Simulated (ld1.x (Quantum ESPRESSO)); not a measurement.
## B: pseudopotential generation

- system: boron (B, Z = 5), core [He], reference valence 2s2 2p0.75 (an ion of charge +0.25), valence charge 3.
- method: PAW potential, BP86, non-relativistic, made with ld1.x (Quantum ESPRESSO) 7.5

## Results in brief

- outcome: generated, but the overlap operator is not positive, so unusable
- configuration tests: test run stopped at test 4 of 7 (negative rho)
- lowest eigenvalue of the overlap operator S in a Bessel basis (separate test): -6.3 (p channel); it is negative, so in a basis up to 400 Ry S is not positive definite
- density cutoff estimated by the generator: 658 Ry
- largest excitation error among the tests solved: -19 meV (all-electron minus pseudo) for 2s2 2p1
- clearest signs, in the scattering phases, of states that the all-electron atom lacks: s near 3.2 Ry
- range over which the phases arctan(r u′/u) at the test radius agree within 0.05 rad (a looser test near the poles than one of phase shifts): s: up to about 3.1 Ry; p: between about -0.5 and -0.3 Ry
- hardware: 1 CPU thread, shared host
- wall time: 0.99 s

## Notes

The Bessel test looks below the valence levels only. The scattering phases show an s state near 3.2 Ry, 4.0 Ry above the channel's reference energy, that the all-electron atom lacks; it spoils states at that energy. The p channel couldn't be tested for ghost states or cutoffs, since the overlap operator isn't positive definite there.

## Input
```
 &input
   title='B', zed=5., rel=0, dft='BP', iswitch=3,
   config='[He] 2s2 2p0.75',
   nld=2, rlderiv=2.90, eminld=-3.0, emaxld=5.0, deld=0.02
 /
 &inputp
   pseudotype=3, lpaw=.true., tm=.true., lloc=-1, rcloc=0.90,
   nlcc=.false.,
   which_augfun='PSQ', rmatch_augfun=0.75,
   file_pseudopw='B.UPF', file_wfcaegen='ae.wfc', file_wfcncgen='nc.wfc', file_beta='beta', file_chi='chi', file_wfcusgen='us.wfc'
 /
4
2S  1  0   2.00   0.00  1.05  1.10  0.0
2S  1  0   0.00   1.30  1.05  1.10  0.0
2P  2  1   0.75   0.00  2.15  2.65  0.0
2P  2  1   0.00   0.90  2.15  2.65  0.0
 &test
   configts(1)='2s2 2p0.75'
 /
```

## Input of the test run
```
 &input
   title='B', zed=5., rel=0, dft='BP', iswitch=2,
   config='[He] 2s2 2p0.75'
 /
 &test
   file_pseudo='B.UPF', nconf=8,
   configts(1)='2s2 2p0.75',
   configts(2)='2s2 2p1',
   configts(3)='2s2 2p0',
   configts(4)='2s1 2p0',
   configts(5)='2s0 2p3',
   configts(6)='2s1 2p2',
   configts(7)='2s2 2p0.5',
   configts(8)='2s1 2p1'
 /
```

Launched with:
```bash
ld1.x < B.in > B.out
```

## Output
```
     Program LD1 v.7.5
     --------------------------- All-electron run ----------------------------

     B

     atomic number is  5.00
     dft =BP   lsd =0 sic =0 latt =0  beta=0.20 tr2=1.0E-14
     Exchange-correlation= BP
                           (   1   1   1   1   0   0   0)
     mesh =1059 r(mesh) = 101.04461 a.u. xmin = -7.00 dx = 0.01250
     1 Ry =  13.60569312 eV

     n l     nl                  e(Ry)          e(Ha)          e(eV)
     1 0     1S 1( 2.00)       -13.4941        -6.7470      -183.5961
     2 0     2S 1( 2.00)        -0.8663        -0.4332       -11.7868
     2 1     2P 1( 0.75)        -0.4276        -0.2138        -5.8184

     final scf error:  8.2E-15 reached in  37 iterations

     Etot =     -49.183769 Ry,     -24.591885 Ha,    -669.179268 eV

     Ekin =      48.989782 Ry,      24.494891 Ha,     666.539939 eV
     Encl =    -112.830703 Ry,     -56.415351 Ha,   -1535.139917 eV
     Eh   =      22.225014 Ry,      11.112507 Ha,     302.386715 eV
     Exc  =      -7.567862 Ry,      -3.783931 Ha,    -102.966005 eV

     normalization and overlap integrals

     s(1S/1S) =  1.000000  <r> =   0.3291  <r2> =    0.1471  r(max) =   0.2103
     s(2S/2S) =  1.000000  <r> =   1.9093  <r2> =    4.3722  r(max) =   1.4964
     s(2P/2P) =  1.000000  <r> =   2.1444  <r2> =    5.8478  r(max) =   1.5343

     ------------------------ End of All-electron run ------------------------

     --------------------- Generating PAW atomic setup --------------------

      Generating local potential from pseudized AE potential:
      Matching radius rcloc =   0.9000

      Local pseudo, rcloc= 0.896 Estimated cut-off energy=    28.53 Ry

      Computing core charge for PAW:

       r > 0.69 : true rho core
       r < 0.69 : rho core = a sin(br)/r    a=   2.07  b=   3.83

      Integrated core pseudo-charge :   0.50
      Wfc-us  2S rcutus= 1.095  Estimated cut-off energy=    34.31 Ry
      Wfc-us  2S rcutus= 1.095  Estimated cut-off energy=    37.23 Ry
      Wfc-us  2P rcutus= 2.626  Estimated cut-off energy=    11.43 Ry
      Wfc-us  2P rcutus= 2.626  Estimated cut-off energy=    22.98 Ry

     Required augmentation: PSQ   radius:    0.750000

     Q pseudized with Bessel functions
     Expected ecutrho=     658.3458 due to l1=  1   l2=  1

     Estimated PAW energy =  -10.961760 Ryd

     The PAW screened D coefficients
     0.41639     0.62966     0.00000     0.00000
     0.62966     0.94263     0.00000     0.00000
     0.00000     0.00000    -0.17235     0.05976
     0.00000     0.00000     0.05976    -0.35425

     The PAW descreened D coefficients (US)
     0.61658     0.86150     0.00000     0.00000
     0.86150     1.20088     0.00000     0.00000
     0.00000     0.00000     0.63079     0.26827
     0.00000     0.00000     0.26827    -0.94734

     ------------------- End of pseudopotential generation -------------------

     --------------------------- All-electron run ----------------------------

     B

     atomic number is  5.00
     dft = SLA  PZ   B88  P86   lsd =0 sic =0 latt =0  beta=0.20 tr2=1.0E-14
     Exchange-correlation=  SLA  PZ   B88  P86
                           (   1   1   1   1   0   0   0)
     mesh =1059 r(mesh) = 101.04461 a.u. xmin = -7.00 dx = 0.01250
     1 Ry =  13.60569312 eV

     n l     nl                  e(Ry)          e(Ha)          e(eV)
     1 0     1S 1( 2.00)       -13.4941        -6.7470      -183.5961
     2 0     2S 1( 2.00)        -0.8663        -0.4332       -11.7868
     2 1     2P 1( 0.75)        -0.4276        -0.2138        -5.8184

     final scf error:  8.2E-15 reached in  37 iterations

     Etot =     -49.183769 Ry,     -24.591885 Ha,    -669.179268 eV

     Ekin =      48.989782 Ry,      24.494891 Ha,     666.539939 eV
     Encl =    -112.830703 Ry,     -56.415351 Ha,   -1535.139917 eV
     Eh   =      22.225014 Ry,      11.112507 Ha,     302.386715 eV
     Exc  =      -7.567862 Ry,      -3.783931 Ha,    -102.966005 eV

     normalization and overlap integrals

     s(1S/1S) =  1.000000  <r> =   0.3291  <r2> =    0.1471  r(max) =   0.2103
     s(2S/2S) =  1.000000  <r> =   1.9093  <r2> =    4.3722  r(max) =   1.4964
     s(2P/2P) =  1.000000  <r> =   2.1444  <r2> =    5.8478  r(max) =   1.5343

     ------------------------ End of All-electron run ------------------------

     Computing logarithmic derivative in   2.88444
     Computing logarithmic derivative in   2.88444
     Computing the partial wave expansion
     R is outside the sphere for l=    0 j= 0.00
     R is outside the sphere for l=    0 j= 0.00
     R is outside the sphere for l=    1 j= 0.00
     R is outside the sphere for l=    1 j= 0.00

     ---------------------- Testing the pseudopotential ----------------------

     B

     atomic number is  5.00   valence charge is  3.00
     dft = SLA  PZ   B88  P86   lsd =0 sic =0 latt =0  beta=0.20 tr2=1.0E-14
     mesh =1059 r(mesh) = 101.04461 xmin = -7.00 dx = 0.01250

     n l     nl             e AE (Ry)        e PS (Ry)    De AE-PS (Ry)
     1 0     2S   1( 2.00)       -0.86631       -0.86631       -0.00000
     2 1     2P   1( 0.75)       -0.42764       -0.42764       -0.00000

     eps = 2.7E-16  iter =  1

     Etot =     -49.183769 Ry,     -24.591885 Ha,    -669.179268 eV
     Etotps =   -10.961760 Ry,      -5.480880 Ha,    -149.142337 eV

     Ekin =       5.554752 Ry,       2.777376 Ha,      75.576253 eV
     Encl =     -12.447490 Ry,      -6.223745 Ha,    -169.356731 eV
     Ehrt =       3.498840 Ry,       1.749420 Ha,      47.604146 eV
     Ecxc =      -7.567862 Ry,      -3.783931 Ha,    -102.966005 eV

     ---------------------- End of pseudopotential test ----------------------
```

## Output of the test run (extracts)
```
     ---------------------- Testing the pseudopotential ----------------------

     B

     atomic number is  5.00   valence charge is  3.00
     dft =SLA  PZ   B88  P86   lsd =0 sic =0 latt =0  beta=0.20 tr2=1.0E-14
     mesh =1059 r(mesh) = 101.04461 xmin = -7.00 dx = 0.01250

     n l     nl             e AE (Ry)        e PS (Ry)    De AE-PS (Ry)
     1 0     2S   1( 2.00)       -0.86631       -0.86631       -0.00000
     2 1     2P   1( 0.75)       -0.42764       -0.42764       -0.00000

     eps = 2.8E-16  iter =  1

     Etot =     -49.183769 Ry,     -24.591885 Ha,    -669.179268 eV
     Etotps =   -10.961760 Ry,      -5.480880 Ha,    -149.142337 eV

     Ekin =       5.554752 Ry,       2.777376 Ha,      75.576253 eV
     Encl =     -12.447490 Ry,      -6.223745 Ha,    -169.356731 eV
     Ehrt =       3.498840 Ry,       1.749420 Ha,      47.604146 eV
     Ecxc =      -7.567862 Ry,      -3.783931 Ha,    -102.966005 eV

     ---------------------- End of pseudopotential test ----------------------

     ---------------------- Testing the pseudopotential ----------------------

     B

     atomic number is  5.00   valence charge is  3.00
     dft =SLA  PZ   B88  P86   lsd =0 sic =0 latt =0  beta=0.20 tr2=1.0E-14
     mesh =1059 r(mesh) = 101.04461 xmin = -7.00 dx = 0.01250

     n l     nl             e AE (Ry)        e PS (Ry)    De AE-PS (Ry)
     1 0     2S   1( 2.00)       -0.70135       -0.69082       -0.01053  !
     2 1     2P   1( 1.00)       -0.27155       -0.25951       -0.01204  !

     eps = 5.8E-15  iter = 27

     Etot =     -49.270821 Ry,     -24.635411 Ha,    -670.363673 eV
     Etotps =   -11.047383 Ry,      -5.523691 Ha,    -150.307297 eV
     dEtot_ae =      -0.087052 Ry
     dEtot_ps =      -0.085623 Ry,   Delta E=      -0.001429 Ry

     Ekin =       5.804011 Ry,       2.902005 Ha,      78.967589 eV
     Encl =     -13.176213 Ry,      -6.588107 Ha,    -179.271514 eV
     Ehrt =       4.029005 Ry,       2.014503 Ha,      54.817409 eV
     Ecxc =      -7.704185 Ry,      -3.852093 Ha,    -104.820782 eV

     ---------------------- End of pseudopotential test ----------------------

     ---------------------- Testing the pseudopotential ----------------------

     B

     atomic number is  5.00   valence charge is  3.00
     dft =SLA  PZ   B88  P86   lsd =0 sic =0 latt =0  beta=0.20 tr2=1.0E-14
     mesh =1059 r(mesh) = 101.04461 xmin = -7.00 dx = 0.01250

     n l     nl             e AE (Ry)        e PS (Ry)    De AE-PS (Ry)
     1 0     2S   1( 2.00)       -1.44014       -1.44008       -0.00006
     2 1     2P   1( 0.00)       -0.98511       -0.96807       -0.01704  !

     eps = 1.4E-15  iter = 14

     Etot =     -48.661695 Ry,     -24.330848 Ha,    -662.076093 eV
     Etotps =   -10.439912 Ry,      -5.219956 Ha,    -142.042237 eV
     dEtot_ae =       0.522074 Ry
     dEtot_ps =       0.521848 Ry,   Delta E=       0.000226 Ry

     Ekin =       5.008714 Ry,       2.504357 Ha,      68.147030 eV
     Encl =     -10.323389 Ry,      -5.161695 Ha,    -140.456866 eV
     Ehrt =       2.035939 Ry,       1.017969 Ha,      27.700357 eV
     Ecxc =      -7.161176 Ry,      -3.580588 Ha,     -97.432758 eV

     ---------------------- End of pseudopotential test ----------------------

     ---------------------- Testing the pseudopotential ----------------------

     B

     atomic number is  5.00   valence charge is  3.00
     dft =SLA  PZ   B88  P86   lsd =0 sic =0 latt =0  beta=0.20 tr2=1.0E-14
     mesh =1059 r(mesh) = 101.04461 xmin = -7.00 dx = 0.01250

     n l     nl             e AE (Ry)        e PS (Ry)    De AE-PS (Ry)
     1 0     2S   1( 1.00)       -2.31790       -2.31837        0.00047
     2 1     2P   1( 0.00)       -1.87069       -1.74561       -0.12508  !

     eps = 5.7E-15  iter = 26

     Etot =     -46.787561 Ry,     -23.393781 Ha,    -636.577200 eV
     Etotps =    -8.565722 Ry,      -4.282861 Ha,    -116.542584 eV
     dEtot_ae =       2.396208 Ry
     dEtot_ps =       2.396038 Ry,   Delta E=       0.000170 Ry

     Ekin =       3.004913 Ry,       1.502457 Ha,      40.883929 eV
     Encl =      -5.662070 Ry,      -2.831035 Ha,     -77.036388 eV
     Ehrt =       0.550293 Ry,       0.275147 Ha,       7.487123 eV
     Ecxc =      -6.458859 Ry,      -3.229429 Ha,     -87.877248 eV

     ---------------------- End of pseudopotential test ----------------------
```

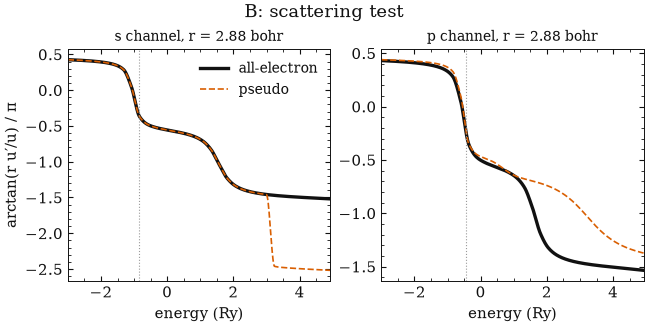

**Figure 1.** Unwrapped phase arctan(r u′/u) in units of π against energy, all-electron (solid) and pseudo (dashed); the pseudo phase is matched to the all-electron one at the reference energy. Here u = r R(r). A near-vertical step is a level narrower than the spacing of the points behind the curves. The dotted line marks the reference energy of the channel.

- First channel to depart above its reference energy: the p channel: its phase error passes 0.05 rad 0.2 Ry above its reference energy, against 4.0 Ry for s.
- Range over which the phases agree within 0.05 rad: s: up to about 3.1 Ry; p: between about -0.5 and -0.3 Ry. The potential isn't sound: its overlap operator has a negative eigenvalue, -6.3. The p channel couldn't be tested for ghost states or cutoffs, since the overlap operator isn't positive definite there.

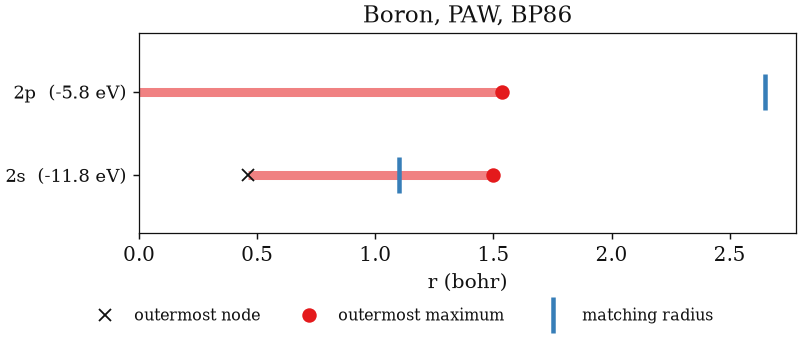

**Figure 2.** Outer shells of the all-electron reference atom: each bar runs from the outermost node (or the nucleus) to the outermost maximum of u(r); the tick is the radius chosen for the pseudo-wave. Shells without a tick have no pseudo-wave of their own. Levels, nodes and maxima are from ld1.x, non-relativistic.

- Radii against the shells: 2s: 1.10 bohr, between node and maximum; 2p: 2.65 bohr, outside the maximum.

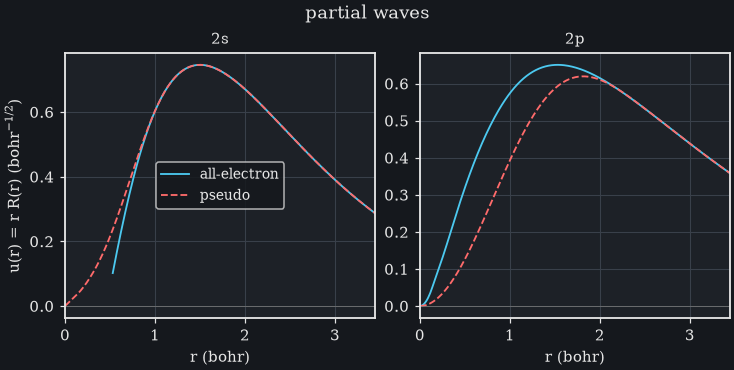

**Figure 3.** All-electron valence functions (solid) with their pseudo partners (dashed). The innermost oscillations of some all-electron curves aren't drawn. Reference configuration 2s2 2p0.75.

- Matching radii: 2s at 1.10 bohr; 2p at 2.65 bohr. The curves merge smoothly, so the plot gives these only roughly.
- Nodes of the pseudo-waves: 2s has no node; 2p has no node.

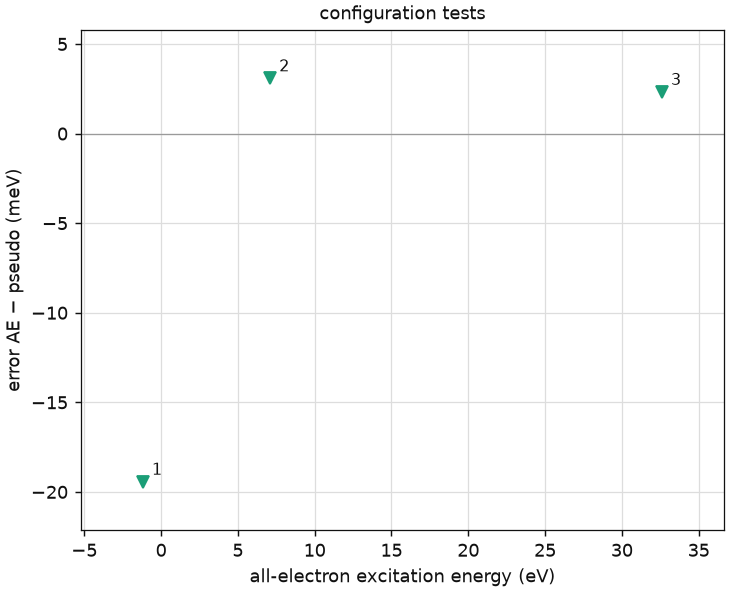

**Figure 4.** Errors, all-electron minus pseudo, of the energies of valence configurations relative to the unpolarised reference 2s2 2p0.75. Points: 1 = 2s2 2p1; 2 = 2s2 2p0; 3 = 2s1 2p0. Not all tests gave a result: test run stopped at test 4 of 7 (negative rho).

- Worst configuration: 2s2 2p1 (neutral): the error is -19 meV on an all-electron energy of -1.18 eV relative to the reference, or 1.6 %.
- Configurations within 10 meV and within 50 meV: 2 and 3 of 3.
- Errors in meV: 2s2 2p1: -19; 2s2 2p0: +3.1; 2s1 2p0: +2.3.
